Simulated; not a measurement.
# 6-layer honeycomb AlN (AA') in a perpendicular field, part 2 of 3

What dipole does a perpendicular field induce in the 6-layer honeycomb AlN (AA'), and does the gap follow? A positive field points along +c.

Plane-wave DFT, PBE-D3(BJ), built-in PAW.

So far, gap on the k-mesh (eV): step 2 (relaxation) 3.45.

## 3. Atoms held, field 0, start network

A sawtooth potential applies the field, turning back in the middle of the vacuum. With the dipole correction the typed value is the field outside the slab. The induced dipole is small, so the SCF threshold is tight.

The cell differs from the one that the last finished run ended in (c 63.000 → 28.588 Å).

Input file input.yaml:

```yaml
crystal:
  lattice:
    - [3.2515734076, 0.0, 0.0]
    - [-1.6257867038, 2.8159451732, 0.0]
    - [0.0, 0.0, 28.5875343478]
  atoms:
    - { symbol: "N", position: [0.6666666667, 0.3333333333, 0.3148225339] }
    - { symbol: Al, position: [0.3333333333, 0.6666666667, 0.3181887414] }
    - { symbol: "N", position: [0.3333333333, 0.6666666667, 0.3901503109] }
    - { symbol: Al, position: [0.6666666667, 0.3333333333, 0.389608214] }
    - { symbol: "N", position: [0.6666666667, 0.3333333333, 0.4632880579] }
    - { symbol: Al, position: [0.3333333333, 0.6666666667, 0.4633916621] }
    - { symbol: "N", position: [0.3333333333, 0.6666666667, 0.5367119421] }
    - { symbol: Al, position: [0.6666666667, 0.3333333333, 0.5366083379] }
    - { symbol: "N", position: [0.6666666667, 0.3333333333, 0.6098496891] }
    - { symbol: Al, position: [0.3333333333, 0.6666666667, 0.610391786] }
    - { symbol: "N", position: [0.3333333333, 0.6666666667, 0.6851774661] }
    - { symbol: Al, position: [0.6666666667, 0.3333333333, 0.6818112586] }
kpoints:
  mp_grid: { grid: [18, 18, 1] }
  band_path:
    path: [[0, 0, 0], [0.5, 0, 0], [0.33333333, 0.33333333, 0], [0, 0, 0]]
    npoints: 16
hamiltonian:
  xc: pbe
  dispersion: d3bj
scf:
  occupations: { method: fermi_dirac, width: 0.02585 }
  convergence: { dr2_threshold: 1.0e-10 }
efield:
  axis: 3
  dipole_correction: true
  ramp_position: 0.97
  ramp_width: 0.06
  amplitude: 0
output:
  dos: { projected: true, e_range: [-6, 5] }
  write_potential: true
  write_density: true
  volumetric_format: npy
  elf: true
```

Command:

```sh
$ dft run input.yaml --threads 2 --pin off --max-ram 4096MiB --backend cpu --events-out ev --progress --plain --runs-dir out
```

Numbers of over 12 decimals in the logs are rounded to 6 here.

Log:

```text
[...]
Crystal: 12 atoms, lattice volume = 261.755 Å³
Basis set: ecut = 420 eV, 5195 PW (Γ)
Bands: 36, of which v1, the nominal top of the filled ones, is band 24 counted from 1 (23 counted from 0)
Symmetry: 6 space group operations
k-points: 37 of 324 (time reversal used)
[...]
SCF iter   1: F=—  HF=-5546.195513 eV  |F-HF|=—  |Δ(HF+E_count)|=         —  Δρ=1.86e-3  dr2=1.30e-2  ethr=1.77e-3  p=0.000 e·Å  D=5.68e-14 V/Å  ΔV_dip=-0.00 eV  dr2_dipole=1.37e-7  V_vac-E_F(+/−)=3.12/3.12 eV  ⟨swp⟩=11.8  Hψ=9258  notcnv=0  defer=22
efield: sawtooth ramp at fractional position 0.9700 (set: `efield.ramp_position`, or a place that a band, a saddle search or an elastic batch's reference lends), width 0.0600; the density the first Hamiltonian is built on has a dipole p = 0.000 e·Å; the dipole correction subtracts the counter field D = 5.68e-14 V/Å, which shifts the + side's vacuum level by -0.00 eV against the − side's; the planar-averaged density in the ramp window peaks in size at 8.7e-6 e/Å³
[...]
SCF iter   2: F=—  HF=-5546.193663 eV  |F-HF|=—  |Δ(HF+E_count)|=   1.85e-3  Δρ=7.63e-4  dr2=1.82e-3  ethr=2.70e-5  p=-0.000 e·Å  D=-8.43e-5 V/Å  ΔV_dip=0.00 eV  dr2_dipole=1.51e-7  V_vac-E_F(+/−)=3.28/3.28 eV  ⟨swp⟩=3.1  Hψ=2911  notcnv=0  defer=190
[...]
SCF iter  10: F=-5546.194394 eV  HF=-5546.194394 eV  |F-HF|=1.18e-11  |Δ(HF+E_count)|=  4.27e-11  Δρ=1.04e-7  dr2=2.55e-11  ethr=1.00e-12  p=0.000 e·Å  D=4.18e-8 V/Å  ΔV_dip=-0.00 eV  dr2_dipole=3.34e-14  V_vac-E_F(+/−)=3.48/3.48 eV  ⟨swp⟩=18.5  Hψ=7439  notcnv=0
SCF 1 converged in 10 iterations: F = -5546.194394 eV  dr2 = 2.55e-11
[...]
NSCF: frozen V_eff on 49 k-points
efield: sawtooth ramp at fractional position 0.9700 (kept from the solve that this one continues, or follows in the run), width 0.0600; the density the first Hamiltonian is built on has a dipole p = 0.000 e·Å; the dipole correction subtracts the counter field D = 4.18e-8 V/Å, which shifts the + side's vacuum level by -0.00 eV against the − side's; the planar-averaged density in the ramp window peaks in size at 6.4e-7 e/Å³
[...]
SCF converged after 10 iterations
Free energy (F): -5546.194394 eV
[...]
Internal energy: -5546.194394 eV  (E = F + TS)
E sigma→0 (E₀):  -5546.194394 eV
Fermi energy:    2.753802 eV
Dipole field:    D = -0.000000 V/Å  (p = -0.000000 e·Å, saw-weighted, corrected)
Work function:   Φ+ = 3.4795 eV   Φ− = 3.4794 eV
Levels:          The Fermi level and band energies are counted from a zero that moves with the ramp; work functions are not
[...]
--- Band table (eV; the first three rows and the last of 37) ---
  k-point 0: bands = [... 20 lower, -0.1527, -0.1527, -0.1150, 0.9219, 4.4408, 4.6920, 5.7645, 6.2452, ... 8 higher]
  k-point 1: bands = [... 20 lower, -0.2011, -0.1502, 0.1203, 0.9696, 4.5736, 4.7658, 5.8310, 6.3112, ... 8 higher]
  k-point 2: bands = [... 20 lower, -0.2244, -0.1443, 0.3729, 0.9929, 4.8872, 4.9659, 6.0234, 6.4839, ... 8 higher]
  k-point 36: bands = [... 20 lower, -0.3566, -0.3566, 0.5224, 0.5224, 6.8408, 7.4723, 7.4723, 7.6397, ... 8 higher]
```

The job ended after 35 s (2 threads of Arm Neoverse V2, shared host; peak memory 0.66 GiB).

The column dr2 measures how far the density is from self-consistency, as an energy; F and HF (Harris–Foulkes) agree once it is small.

This step gave:

* gap on the k-mesh: 3.443 eV
* dipole along the normal: -2.50e-7 e·Å
* gap along the path: 3.444 eV
* smallest direct gap along the path: 3.519 eV
* ionisation energy, upper face: 5.236 eV
* electron affinity, upper face: 1.793 eV
* gap, the smaller of path and mesh: 3.443 eV

The electron's electrostatic potential energy less the Fermi level oscillates, so the rows of the table below give means over windows of 2.08 Å about each position, cut where the curve ends. Its maxima inside the range that stand out by 2 % of the span (Å: eV): 11.2: -6.29, 13.3: -6.22, 15.3: -6.22, 17.4: -6.29. Its minima: 10.1: -7.90, 12.2: -8.04, 14.3: -8.05, 16.4: -8.04, 18.5: -7.90.

Running mean over a fixed 2.5 Å (it still follows the layers) of the planar mean; the ramp of the sawtooth is left out. The electron's electrostatic potential energy less the Fermi level by z; means over each step:

```csv
z (Å),electron's electrostatic potential energy less the Fermi level (eV)
4.17,3.48
6.25,3.22
8.33,-2.92
10.41,-7.04
12.49,-7.12
14.57,-7.12
16.65,-7.13
18.73,-6.80
20.81,-0.772
22.89,3.43
24.97,3.48
```

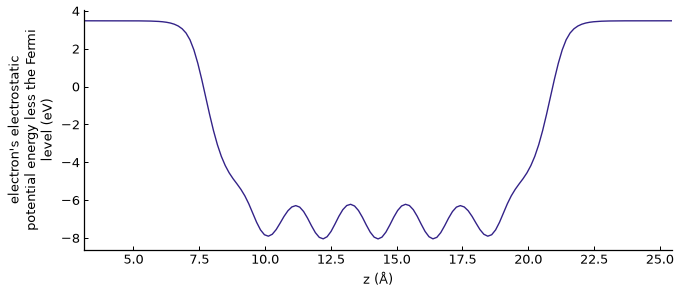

Electron's electrostatic potential energy less the Fermi level, plotted against z.

The density of states has structure finer than the step of the table below, so its rows give means over 0.5 eV, whole bins alone (the curve runs from -6 to 3.68 eV). Peaks (eV: height): -5.28: 9.43, -3.79: 11.7, -3.55: 9.74, -3.22: 9.98, -2.99: 10.5, -2.91: 12.3, -2.17: 14.6.

The density of states by energy, zero at the Fermi level of the run, which the smearing sets inside the gap; means over each step:

```csv
energy (eV),density of states (states/eV a cell)
-5.5,5.84
-5.0,5.92
-4.5,5.89
-4.0,6.09
-3.5,7.20
-3.0,7.32
-2.5,5.89
-2.0,2.93
-1.5,0
-1.0,0
-0.5,0
0.0,0
0.5,0
1.0,0
1.5,0.00854
2.0,0.421
2.5,0.849
3.0,3.37
```

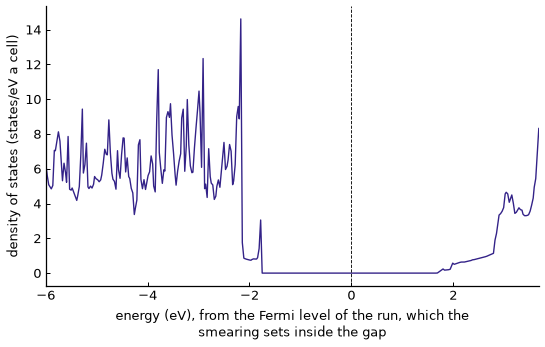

Density of states, plotted against energy.

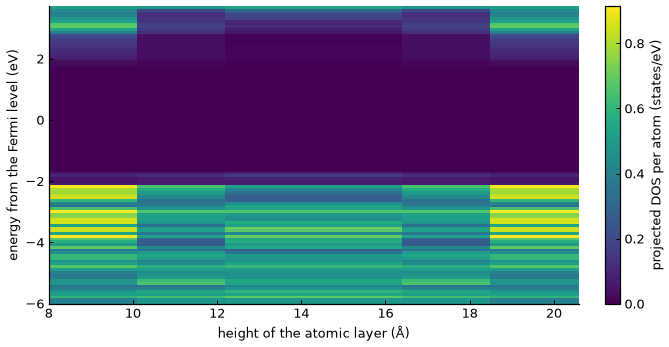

Projected DOS per atom over height of the atomic layer and energy from the Fermi level. Layers: AlN AlN AlN AlN AlN AlN from below.

Electronic bands along the path, in eV, zero at the Fermi level of the run, which the smearing sets inside the gap:

```csv
point,band 21,band 22,band 23,band 24,band 25,band 26,band 27,band 28
Γ,-2.91,-2.91,-2.87,-1.83,1.69,1.94,3.01,3.49
M,-3.31,-3.00,-2.74,-2.57,2.80,2.84,3.23,3.68
K,-3.11,-3.11,-2.23,-2.23,4.09,4.72,4.72,4.89
Γ,-2.91,-2.91,-2.87,-1.83,1.69,1.94,3.01,3.49
```

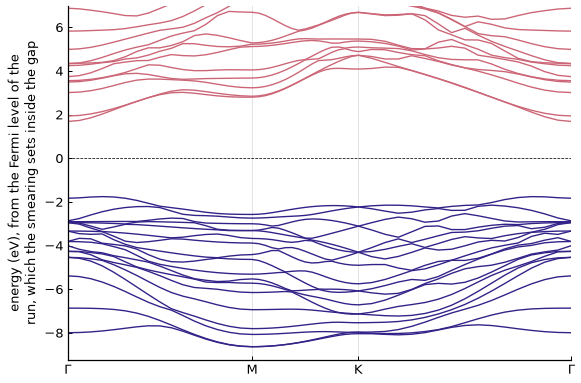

Electronic bands along the path; lines of filled and empty bands in two colours.

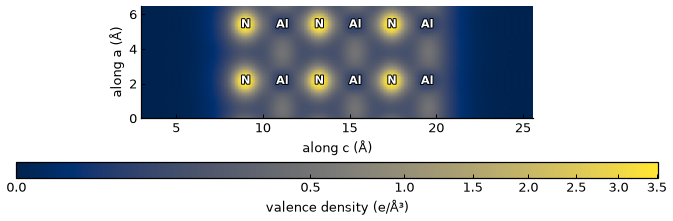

Valence density in the ca plane at fractional y = 0.333, with atoms of N and Al within 0.2 Å of it. It is the smooth field of the valence electrons, not physical close to the nuclei. The colour scale is stretched toward low values. The far vacuum is left out of the map.

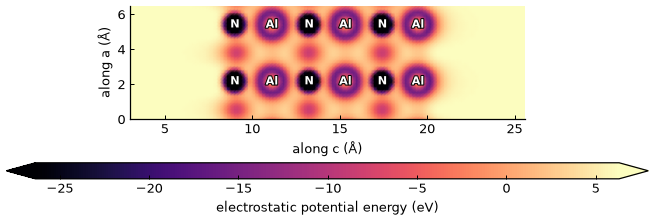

Electrostatic potential energy in the ca plane at fractional y = 0.333, with atoms of N and Al within 0.2 Å of it. With pseudopotentials it is smooth inside the atoms' cores, unlike the true potential. The far vacuum is left out of the map.

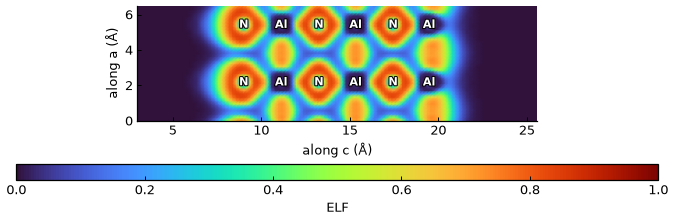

ELF in the ca plane at fractional y = 0.333, with atoms of N and Al within 0.2 Å of it. It is the smooth field of the valence electrons, not physical close to the nuclei. The far vacuum is left out of the map.

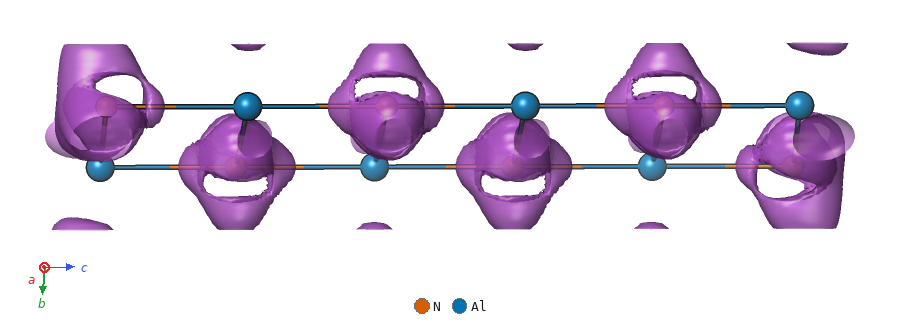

Surface of ELF = 0.81.

The gap is 3.44 eV, with the valence edge 5.24 eV and the conduction edge 1.79 eV under the upper vacuum level.

## 4. Atoms held, field 0.1 V/Å

input.yaml: that of step 3 with these lines changed.

```diff
@@ -32,7 +32,6 @@
   dipole_correction: true
-  ramp_position: 0.97
-  ramp_width: 0.06
-  amplitude: 0
+  ramp_position: 0.9585
+  ramp_width: 0.083
+  amplitude: 0.1
 output:
-  dos: { projected: true, e_range: [-6, 5] }
   write_potential: true
@@ -40,2 +39 @@
   volumetric_format: npy
-  elf: true
```

Log:

```text
[...]
Crystal: 12 atoms, lattice volume = 261.755 Å³
Basis set: ecut = 420 eV, 5195 PW (Γ)
Bands: 36, of which v1, the nominal top of the filled ones, is band 24 counted from 1 (23 counted from 0)
Symmetry: 6 space group operations
k-points: 37 of 324 (time reversal used)
[...]
k-point 0: bands = [... 20 lower, -0.1154, -0.0835, -0.0835, 0.9247, 4.3767, 4.7410, 5.6541, 6.0760, ... 8 higher]
  k-point 1: bands = [... 20 lower, -0.2619, -0.0862, 0.1199, 0.9731, 4.4923, 4.8321, 5.7274, 6.1238, ... 8 higher]
  k-point 2: bands = [... 20 lower, -0.2710, -0.0934, 0.3709, 0.9978, 4.7556, 5.0832, 5.9420, 6.2571, ... 8 higher]
  k-point 36: bands = [... 20 lower, -0.3651, -0.3499, 0.4619, 0.5872, 6.8363, 7.3364, 7.6068, 7.6365, ... 8 higher]
[key lines of the parts left out:]
SCF converged after 14 iterations
Free energy (F): -5546.197185 eV
Fermi energy:    2.723756 eV
Dipole field:    D = 0.038594 V/Å  (p = 0.055828 e·Å, saw-weighted, corrected)
```

It took 40 s on 2 threads; peak memory 0.64 GiB.

The dipole is 0.0558 e·Å, and the gap 3.374 eV.

## 5. Single point, field -0.1 V/Å

input.yaml: that of step 4 with these lines changed.

```diff
@@ -34,3 +34,3 @@
   ramp_width: 0.083
-  amplitude: 0.1
+  amplitude: -0.1
 output:
```

Log:

```text
[...]
Crystal: 12 atoms, lattice volume = 261.755 Å³
Basis set: ecut = 420 eV, 5195 PW (Γ)
Bands: 36, of which v1, the nominal top of the filled ones, is band 24 counted from 1 (23 counted from 0)
Symmetry: 6 space group operations
k-points: 37 of 324 (time reversal used)
[...]
k-point 0: bands = [... 20 lower, -0.1154, -0.0835, -0.0835, 0.9247, 4.3767, 4.7410, 5.6541, 6.0760, ... 8 higher]
  k-point 1: bands = [... 20 lower, -0.2619, -0.0862, 0.1199, 0.9731, 4.4923, 4.8321, 5.7274, 6.1238, ... 8 higher]
  k-point 2: bands = [... 20 lower, -0.2710, -0.0934, 0.3709, 0.9978, 4.7556, 5.0832, 5.9420, 6.2571, ... 8 higher]
  k-point 36: bands = [... 20 lower, -0.3651, -0.3499, 0.4619, 0.5872, 6.8363, 7.3364, 7.6068, 7.6365, ... 8 higher]
[key lines of the parts left out:]
SCF converged after 14 iterations
Free energy (F): -5546.197185 eV
Fermi energy:    2.723756 eV
Dipole field:    D = -0.038594 V/Å  (p = -0.055828 e·Å, saw-weighted, corrected)
```

Run time: 38 s. Hardware: 2 threads; peak memory 0.64 GiB; 76 s of CPU time.

The dipole is -0.0558 e·Å, and the gap 3.374 eV.

## 6. Atoms held, field 0.2 V/Å

input.yaml: that of step 5 with these lines changed.

```diff
@@ -34,3 +34,3 @@
   ramp_width: 0.083
-  amplitude: -0.1
+  amplitude: 0.2
 output:
```

Log:

```text
[...]
Crystal: 12 atoms, lattice volume = 261.755 Å³
Basis set: ecut = 420 eV, 5195 PW (Γ)
Bands: 36, of which v1, the nominal top of the filled ones, is band 24 counted from 1 (23 counted from 0)
Symmetry: 6 space group operations
k-points: 37 of 324 (time reversal used)
[...]
k-point 0: bands = [... 20 lower, -0.1166, 0.0039, 0.0039, 0.9330, 4.2411, 4.8259, 5.3449, 5.9466, ... 8 higher]
  k-point 1: bands = [... 20 lower, -0.1884, -0.0007, 0.1191, 0.9836, 4.3399, 4.9345, 5.4194, 5.9942, ... 8 higher]
  k-point 2: bands = [... 20 lower, -0.3362, -0.0141, 0.3651, 1.0122, 4.5731, 5.2194, 5.6367, 6.1275, ... 8 higher]
  k-point 36: bands = [... 20 lower, -0.3745, -0.3461, 0.4070, 0.6552, 6.8228, 7.1994, 7.6263, 7.7400, ... 8 higher]
[key lines of the parts left out:]
SCF converged after 14 iterations
Free energy (F): -5546.205560 eV
Fermi energy:    2.662323 eV
Dipole field:    D = 0.077201 V/Å  (p = 0.111675 e·Å, saw-weighted, corrected)
```

The job ended after 40 s (2 threads; peak memory 0.64 GiB).

The dipole is 0.112 e·Å, and the gap 3.225 eV.

(Part 2 of 3 ends here.)

[Logs are printed without paths, hosts, clocks, repeated set-up lines and the standing remarks that a program may print on its own settings, such as how far it seeks lower states.]

[Hosts, paths, dates, database ids (printed as entryN), source tags and the programs' standing remarks are cut or masked in the printed files.]

[Maps of the electrostatic potential energy from the program leave out the sawtooth potential of an applied field or a dipole correction, so their vacuum need not be flat; planar profiles and work functions include it.]
